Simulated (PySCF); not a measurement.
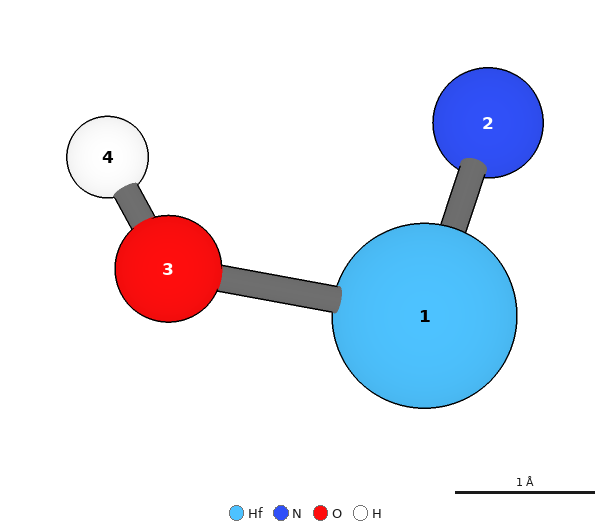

The view is orthographic, and the bar gives the scale. The species is neutral and a spin singlet. Computed geometry: PBE0/def2-TZVP with core potentials optimisation.

Reconstruct the coordinates (Å) as seen: x to the right, y up, z towards the viewer, origin at the mean of the atomic positions.

```xyz
4
HHfNO
Hf   0.92  -0.72   0.03
N    1.38   0.68  -0.91
O   -0.93  -0.38   0.57
H   -1.37   0.43   0.31
```

The search tried a few shapes and spins; others may lie lower.

Cost: the run behind this (4 atoms in its input) took 29 s of wall time on 4 threads (processor not recorded).
